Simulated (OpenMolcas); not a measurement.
# SiH3F (SMILES F[SiH3]): a chain of runs

Aim: a single-point energy (HF/ANO-RCC-MB), then a single-point energy (CASSCF(2,2)/ANO-RCC-VDZP), then an energy scan (CASPT2(2,2)/ANO-RCC-VDZP), then the energy along one coordinate (SC-NEVPT2(2,2)/ANO-RCC-VDZP), then an energy scan (MC-PDFT[tPBE](2,2)/ANO-RCC-VDZP) of SiH3F. 

Program for the calculation: OpenMolcas 26.06.

## Step 1: The molecule

The species is SiH3F (5 atoms), meant as a singlet with charge 0. As SMILES, `F[SiH3]`. The shape is that of a PBE0-D4/def2-TZVP optimisation.

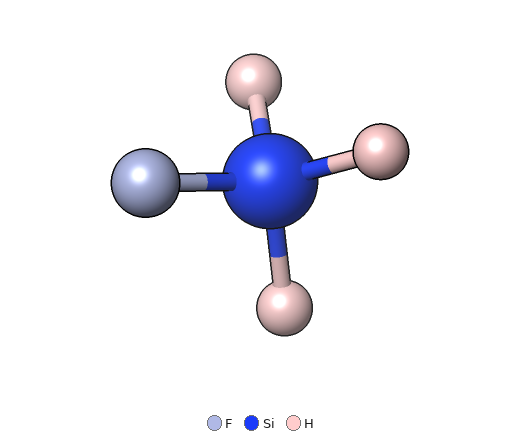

Viewed from a chosen angle; fluorine light blue, silicon blue, hydrogen pink.

## Step 2: A single-point energy at HF/ANO-RCC-MB (DKH2) (run 1)

The input, coord.xyz:

```xyz
5

F     -1.274600     0.162800     0.858000
Si     0.043300    -0.019300    -0.030700
H     -0.367800    -0.192600    -1.443700
H      0.768600    -1.217900     0.451600
H      0.880500     1.193400     0.123400
```

The input, step1.input:

```
>>> EXPORT MOLCAS_PRINT=2

&gateway
  coord=coord.xyz
  basis=ANO-RCC-MB
  group=NoSym

&seward

&scf
  prorbitals=0

&localisation
  occupied
  freeze
  pipek-mezey

&localisation
  fileorb=$Project.LocOrb
  virtual
  pipek-mezey
```

Started as:

```sh
$ export MOLCAS_MEM=1860
$ pymolcas step1.input > step1.log
```

Standard output, cut to the lines that bear on the results:

```text
--- Start Module: gateway ---
[...]
--- Stop Module: gateway /rc=_RC_ALL_IS_WELL_ ---
[...]
      Basis functions           17
[...]
       Convergence after   8 Iterations
[...]
::    Total SCF energy                               -390.7088638216
[...]
      Total spin, S                                     0.0000000000
[...]
      Total electronic charge=   26.000000
      Total            charge=   -0.000000
[...]
      Dipole Moment (debye):
      Origin of the operator (angstrom)=   -0.4343    0.0467    0.2913
                   X=  1.5362E+00               Y= -2.1218E-01               Z= -1.0359E+00           Total=  1.8650E+00
      Quadrupole Moment (debye*angstrom):
[...]
--- Start Module: localisation ---
[...]
--- Stop Module: localisation /rc=_RC_ALL_IS_WELL_ ---
--- Start Module: localisation ---
[...]
--- Stop Module: localisation /rc=_RC_ALL_IS_WELL_ ---
[...]
```

It took 3.9 s on 1 thread of Intel Xeon Platinum 8259CL at 2.50GHz (Skylake/Cascade Lake), shared host; peak memory 0.37 GiB.

## Step 3: A single-point energy at CASSCF(2,2)/ANO-RCC-VDZP (DKH2) (run 2)

coord.xyz is that of step 2.

The input, step2.inp:

```
* FH3Si CASSCF

&gateway
 coord
 coord.xyz
 basis
 ANO-RCC-MB
 group
 NoSym

&seward

&rasscf
 fileorb
 $CurrDir/step1.LocOrb
 alter
 1
 1 11 13
 spin
 1
 nactel
 2 0 0
 inactive
 12
 ras2
 2
 orblisting
 Nothing
>>> COPY $Project.RunFile RUNFIL1
>>> COPY $Project.RasOrb INPORB

&gateway
 coord
 coord.xyz
 basis
 ANO-RCC-VDZP
 group
 NoSym

&seward
>>> COPY $Project.RunFile RUNFIL2

&expbas

&rasscf
 fileorb
 $Project.ExpOrb
 spin
 1
 nactel
 2 0 0
 inactive
 12
 ras2
 2
 orblisting
 Nothing
 orbappear
 Compact
```

Started as:

```sh
$ export MOLCAS_MEM=1860
$ pymolcas step2.inp > step2.log
```

Standard output, cut to the lines that bear on the results:

```text
--- Start Module: gateway ---
[...]
      Basis functions           17
[...]
      Number of active orbitals                  2
[...]
      Spin quantum number                      0.0
[...]
      Active orbitals                            2
[...]
      Number of CSFs                             3
[...]
      Number of root(s) required                 1
[...]
      Convergence after  9 iterations
[...]
      printout of CI-coefficients larger than  0.05 for root  1
      energy=    -390.719987
      conf/sym  11     Coeff  Weight
             1  20   0.99609 0.99220
             3  02  -0.08832 0.00780
      Natural orbitals and occupation numbers for root  1
      sym 1:   1.984400   0.015600
      ************************************************************************************************************************
      *                                                    Final results                                                     *
[...]
::    RASSCF root number  1 Total energy:   -390.71998652
[...]
      Basis functions           47
[...]
      Convergence after 15 iterations
[...]
::    RASSCF root number  1 Total energy:   -390.92270981
[...]
      Total electronic charge=   26.000000
      Total            charge=   -0.000000
[...]
```

Wall time 8.7 s (1 thread of Intel Xeon Platinum 8259CL at 2.50GHz (Skylake/Cascade Lake), shared host); peak memory 0.38 GiB.

## Step 4: The energy along one coordinate at CASPT2(2,2)/ANO-RCC-VDZP (DKH2, ipea shift 0.25 Eh, pt2 variant SS) (run 3)

The input, step3.inp:

```
>>> COPY $CurrDir/step2.RasOrb $Project.RasOrb
>>> ForEach K in (1, 2, 3, 4, 5, 6, 7, 8, 9)

&gateway
  coord
  $CurrDir/point$K.xyz
  basis
  ANO-RCC-VDZP
  group
  NoSym

&seward

&rasscf
  fileorb
  $Project.RasOrb
  spin
  1
  nactel
  2 0 0
  inactive
  12
  ras2
  2
  orblisting
  Nothing
  orbappear
  Compact

&caspt2
  imaginary
  0.2
  frozen
  6
>>> EndDo
```

Started as:

```sh
$ export MOLCAS_MEM=1860
$ pymolcas step3.inp > step3.log
```

Standard output:

```text
--- Start Module: gateway ---

                                              &GATEWAY

                       available to each process: 1.9 GB of memory, 1 thread

++    Symmetry information:
      ---------------------

                    Character Table for C1

                             E
                    a        1  x, y, xy, Rz, z, xz, Ry, yz, Rx, I
--

++    Basis set information:
      ----------------------

      Basis set label: F.ANO-RCC...3S2P1D.

      Electronic valence basis set:
      ------------------
      Associated Effective Charge   9.000000 au
      Associated Actual Charge      9.000000 au
      Nuclear Model: Point charge

      Shell  nPrim  nBasis  Cartesian Spherical Contaminant
         s      14       3        X
         p       9       2        X
         d       4       1                 X

      Basis set label: SI.ANO-RCC...4S3P1D.

      Electronic valence basis set:
      ------------------
      Associated Effective Charge  14.000000 au
      Associated Actual Charge     14.000000 au
      Nuclear Model: Point charge

      Shell  nPrim  nBasis  Cartesian Spherical Contaminant
         s      17       4        X
         p      12       3        X
         d       5       1                 X

      Basis set label: H.ANO-RCC...2S1P.

      Electronic valence basis set:
      ------------------
      Associated Effective Charge   1.000000 au
      Associated Actual Charge      1.000000 au
      Nuclear Model: Point charge

      Shell  nPrim  nBasis  Cartesian Spherical Contaminant
         s       8       2        X
         p       4       1        X
--

++    Molecular structure info:
      -------------------------

                    ************************************************
                    **** Cartesian Coordinates / bohr, angstrom ****
                    ************************************************

     Center  Label                x              y              z                     x              y              z
        1      F1              -2.159681       0.273247       1.453502             -1.142854       0.144596       0.769160
        2      SI2              0.081825      -0.036472      -0.058015              0.043300      -0.019300      -0.030700
        3      H3              -0.695041      -0.363961      -2.728198             -0.367800      -0.192600      -1.443700
        4      H4               1.452444      -2.301497       0.853400              0.768600      -1.217900       0.451600
        5      H5               1.663904       2.255199       0.233192              0.880500       1.193400       0.123400

                    ***************************************
                    *    InterNuclear Distances / bohr    *
                    ***************************************

               1 F1            2 SI2           3 H3            4 H4            5 H5
    1 F1       0.000000
    2 SI2      2.721205        0.000000
    3 H3       4.476362        2.800116        0.000000
    4 H4       4.476257        2.799931        4.603649        0.000000
    5 H5       4.476281        2.799916        4.603743        4.603570        0.000000

                    *******************************************
                    *    InterNuclear Distances / angstrom    *
                    *******************************************

               1 F1            2 SI2           3 H3            4 H4            5 H5
    1 F1       0.000000
    2 SI2      1.440000        0.000000
    3 H3       2.368789        1.481757        0.000000
    4 H4       2.368733        1.481660        2.436146        0.000000
    5 H5       2.368746        1.481652        2.436196        2.436104        0.000000

                    **************************************
                    *    Valence Bond Angles / degree    *
                    **************************************
                          Atom centers                 Phi
                      1 F1       2 SI2      3 H3       108.33
                      1 F1       2 SI2      4 H4       108.33
                      1 F1       2 SI2      5 H5       108.33
                      3 H3       2 SI2      4 H4       110.59
                      3 H3       2 SI2      5 H5       110.59
                      4 H4       2 SI2      5 H5       110.59
--

            Nuclear Potential Energy             67.98650494 au

--- Stop Module: gateway /rc=_RC_ALL_IS_WELL_ ---

--- Start Module: seward ---

                                              &SEWARD

                       available to each process: 1.9 GB of memory, 1 thread

               SEWARD will generate:
                  Multipole Moment integrals up to order  2
                  Kinetic Energy integrals
                  Nuclear Attraction integrals (point charge)
                  One-Electron Hamiltonian integrals
                  Velocity integrals
                  Relativistic Douglas-Kroll-Hess integrals:
                    - Parametrization         : EXP
                    - DKH order of Hamiltonian: 2
                    - DKH order of Properties : 0
                         - multipole moment operators
                         - electric potential operators
                         - contact operators
                  Orbital angular momentum around ( -0.7260   0.0752   0.4867 )
                  Velocity quadrupole around ( -0.7260   0.0752   0.4867 )
                  Atomic mean-field integrals
                  Two-Electron Repulsion integrals

                   Integrals are discarded if absolute value <: 1.00E-14
                   Integral cutoff threshold is set to       <: 1.00E-16

[... 109 lines left out ...]
      Convergence after 11 iterations
[... 12 lines left out ...]
      conf/sym  11     Coeff  Weight
[... 14 lines left out ...]
      RASSCF energy for state  1                   -390.89235038
[... 42 lines left out ...]
      Dipole Moment (debye):
[... 107 lines left out ...]
      Imaginary shift                            0.20
[... 51 lines left out ...]
      Total energy:            -391.1684160367
[... 264 lines left out ...]
                                         RASSCF iterations: Energy and convergence statistics
[... 21 lines left out ...]
      energy=    -390.922712
[... 11 lines left out ...]
++    Final optimization conditions:
[... 17 lines left out ...]
      Von Neumann Entropy (Root   1) =  0.05875
[... 94 lines left out ...]
 ###    WARNING: User changed nr of frozen orbitals.                         ###
[... 89 lines left out ...]
      Reference energy:        -390.9227123050
[... 201 lines left out ...]
      Nuclear repulsion energy =   58.96221741
[... 89 lines left out ...]
      printout of CI-coefficients larger than  0.05 for root  1
[... 9 lines left out ...]
      *                                                    Final results                                                     *
[... 19 lines left out ...]
::    RASSCF root number  1 Total energy:   -390.91616238
[... 83 lines left out ...]
      Spin density orbitals for root   1 are written to the SPDORB.1 file
[... 99 lines left out ...]
  FINAL CASPT2 RESULT:
[... 30 lines left out ...]
::    CASPT2 Root  1     Total energy:   -391.19455591
[... 259 lines left out ...]
      Note: transformation to natural orbitals
[... 8 lines left out ...]
      Natural orbitals and occupation numbers for root  1
[... 20 lines left out ...]
      Final state energy(ies):
[... 85 lines left out ...]
      Natural orbitals for root   1 are written to the RASORB.1 file
[... 72 lines left out ...]
 Compute H0 matrices for state    1
[... 34 lines left out ...]
      Reference weight:           0.92069
[... 274 lines left out ...]
      Convergence after 23 iterations
[... 12 lines left out ...]
      conf/sym  11     Coeff  Weight
[... 14 lines left out ...]
      RASSCF energy for state  1                   -390.83026338
[... 42 lines left out ...]
      Dipole Moment (debye):
[... 106 lines left out ...]
      Imaginary shift                            0.20
[... 50 lines left out ...]
      Total energy:            -391.1047992221
[... 266 lines left out ...]
                                         RASSCF iterations: Energy and convergence statistics
[... 21 lines left out ...]
      energy=    -390.779845
[... 11 lines left out ...]
++    Final optimization conditions:
[... 17 lines left out ...]
      Von Neumann Entropy (Root   1) =  0.45963
[... 93 lines left out ...]
 ###    WARNING: User changed nr of frozen orbitals.                         ###
[... 87 lines left out ...]
      Reference energy:        -390.7798450437
[... 201 lines left out ...]
      Nuclear repulsion energy =   40.12685717
[... 89 lines left out ...]
      printout of CI-coefficients larger than  0.05 for root  1
[... 9 lines left out ...]
      *                                                    Final results                                                     *
[... 19 lines left out ...]
::    RASSCF root number  1 Total energy:   -390.74859354
[... 82 lines left out ...]
      Spin density orbitals for root   1 are written to the SPDORB.1 file
[... 96 lines left out ...]
  FINAL CASPT2 RESULT:
[... 30 lines left out ...]
::    CASPT2 Root  1     Total energy:   -390.99912764
[... 259 lines left out ...]
      Note: transformation to natural orbitals
[... 8 lines left out ...]
      Natural orbitals and occupation numbers for root  1
[... 20 lines left out ...]
      Final state energy(ies):
[... 84 lines left out ...]
      Natural orbitals for root   1 are written to the RASORB.1 file
[... 72 lines left out ...]
 Compute H0 matrices for state    1
[... 32 lines left out ...]
      Reference weight:           0.92641
[... 274 lines left out ...]
      Convergence after  9 iterations
[... 12 lines left out ...]
      conf/sym  11     Coeff  Weight
[... 14 lines left out ...]
      RASSCF energy for state  1                   -390.73486403
[... 42 lines left out ...]
      Dipole Moment (debye):
[... 20 lines left out ...]
      LoProp Charges per center

                   F1       SI2      H3       H4       H5
      Nuclear      9.0000  14.0000   1.0000   1.0000   1.0000
      Electronic  -9.0013 -13.6715  -1.1091  -1.1091  -1.1091

      Total       -0.0013   0.3285  -0.1091  -0.1091  -0.1091
--

      Natural Bond Order analysis for root number:  1

++    Natural Bond Order analysis
      ---------------------------
      Based on LoProp computed density
      -------------------------------------------------------------------------------------
      Atom A       Atom B       Bond Order
      -------------------------------------------------------------------------------------
      NBO located      1.000 non-bonded electrons on atom F1
      NBO located      1.000 non-bonded electrons on atom F1
      NBO located      1.011 non-bonded electrons on atom F1
      NBO located      1.003 non-bonded electrons on atom SI2
      NBO located      0.999 non-bonded electrons on atom SI2
      NBO located      1.000 non-bonded electrons on atom SI2
      NBO located      1.000 non-bonded electrons on atom SI2
      NBO located      1.000 non-bonded electrons on atom SI2
      The remaining    6.197 electrons are to be considered as diffuse
--

--

      Average orbitals are written to the RASORB file
      Natural orbitals for root   1 are written to the RASORB.1 file
      Spin density orbitals for root   1 are written to the SPDORB.1 file

--- Stop Module: rasscf /rc=_RC_ALL_IS_WELL_ ---
--- Module rasscf spent 1 second ---

--- Start Module: caspt2 ---

                                              &CASPT2

                       available to each process: 1.9 GB of memory, 1 thread

 ###############################################################################
 ###    WARNING: User changed nr of frozen orbitals.                         ###
 ###############################################################################

++    Wave function specifications:
      -----------------------------

      Number of closed shell electrons          12
      Number of electrons in active shells       2
      Max number of holes in RAS1 space          0
      Max number of electrons in RAS3 space      0
      Number of inactive orbitals                6
      Number of active orbitals                  2
      Number of secondary orbitals              33
      Spin quantum number                      0.0
      State symmetry                             1
      Number of CSFs                             3
      Number of CASSCF root(s) available         1
      CASPT2 state passed to geometry opt.       1
      A file JOBMIX will be created
      This is a CASSCF or RASSCF reference function
--

++    Orbital specifications:
      -----------------------

      Symmetry species                           1
                                                 a
      Frozen orbitals                            6
      Inactive orbitals                          6
      Active orbitals                            2
      Secondary orbitals                        33
      Deleted orbitals                           0
      Number of basis functions                 47
--

++    CASPT2 specifications:
      ----------------------

      Type of calculation                        SS-CASPT2
      Fock operator                              state-specific
      IPEA shift                                 0.25
      Real shift                                 0.00
      Imaginary shift                            0.20
      The input orbitals will be transformed to quasi-canonical
--

--------------------------------------------------------------------------------
 Estimated memory requirements:
  POLY3 :                   250070
  RHS:                      266829
  SIGMA :                   276928
  PRPCTL:                        0
 Available workspace:    232489896

++ CASPT2 computation for group   1

********************************************************************************
 Multi-State initialization phase begins for group   1
--------------------------------------------------------------------------------
********************************************************************************
 Compute H0 matrices for state    1
--------------------------------------------------------------------------------
--------------------------------------------------------------------------------
 H0 matrices have been computed.

********************************************************************************
  CASPT2 EQUATION SOLUTION
--------------------------------------------------------------------------------

  Total nr of CASPT2 parameters:
   Before reduction:       39330
   After  reduction:       36597

 Variance of |WF0>:       0.9357942073

 The contributions to the second order correlation energy in atomic units.
-----------------------------------------------------------------------------------------------------------------------------
  IT.      VJTU        VJTI        ATVX        AIVX        VJAI        BVAT        BJAT        BJAI        TOTAL       RNORM
-----------------------------------------------------------------------------------------------------------------------------
   1     0.000000   -0.000007    0.000000   -0.011336   -0.015107   -0.000015   -0.051043   -0.159921   -0.237429    0.001202
   2     0.000000   -0.000007    0.000000   -0.011370   -0.015111   -0.000015   -0.051103   -0.159926   -0.237532    0.000107
   3     0.000000   -0.000007    0.000000   -0.011371   -0.015111   -0.000015   -0.051104   -0.159926   -0.237535    0.000013
-----------------------------------------------------------------------------------------------------------------------------

  FINAL CASPT2 RESULT:

      Reference energy:        -390.7348640325
      E2 (Non-variational):      -0.2375338322
      Shift correction:          -0.0013346156
      E2 (Variational):          -0.2388684478
      Total energy:            -390.9737324803
      Residual norm:              0.0000007941
      Reference weight:           0.92731

      Contributions to the CASPT2 correlation energy
      Active & Virtual Only:         -0.0000150061
      One Inactive Excited:          -0.0624742893
      Two Inactive Excited:          -0.1750445368

++ Denominators, etc.
--------------------------------------------------------------------------------------------------------------
 Report on small energy denominators, large coefficients, and large energy contributions.
CASE  SYMM ACTIVE-MIX  NON-ACTIVE INDICES          DENOMINATOR     RHS VALUE       COEFFICIENT     CONTRIBUTION
VJTU     1  Mu1.0001  In1.011                       0.22175060      0.00000000     -0.00000001     -0.00000000
VJTU     1  Mu1.0001  In1.012                       0.22173253      0.00000000      0.00000007      0.00000000
AIVX     1  Mu1.0003  In1.010 Se1.020               1.16519082      0.03991781     -0.03370456     -0.00134541
[... 15 lines of this table left out ...]
BJAIM    1  Se1.046 In1.008 Se1.046 In1.009         6.96557440     -0.25452347      0.03651010     -0.00929268
--

   (Skipping property calculation,
    use PROP keyword to activate)
--

  Total CASPT2 energies:
::    CASPT2 Root  1     Total energy:   -390.97373248

  A NEW JOBIPH FILE NAMED 'JOBMIX' IS PREPARED.
********************************************************************************
--- Stop Module: caspt2 /rc=_RC_ALL_IS_WELL_ ---

>>> END FOREACH

.##################.
.# Happy landing! #.
.##################.

    Timing: Wall=54.23 User=46.18 System=7.61
```

Wall time 55 s (1 thread of Intel Xeon Platinum 8259CL at 2.50GHz (Skylake/Cascade Lake), shared host); peak memory 0.39 GiB.

The scan, from its lowest point:

```tsv
Si2–F1 (Å)	energy (kJ/mol)
1.440	84.3
1.600	0.0
1.760	15.6
2.000	107.3
2.320	251.3
2.720	405.9
3.200	528.7
3.840	583.3
4.800	595.4
```

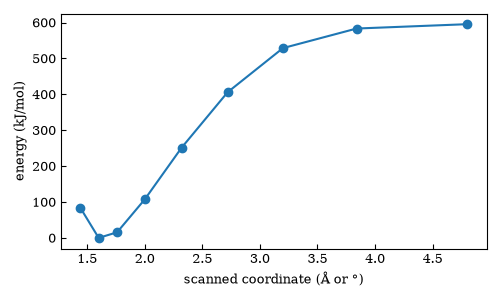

Energy along the scan.

(Continued in part 2 of 3.)
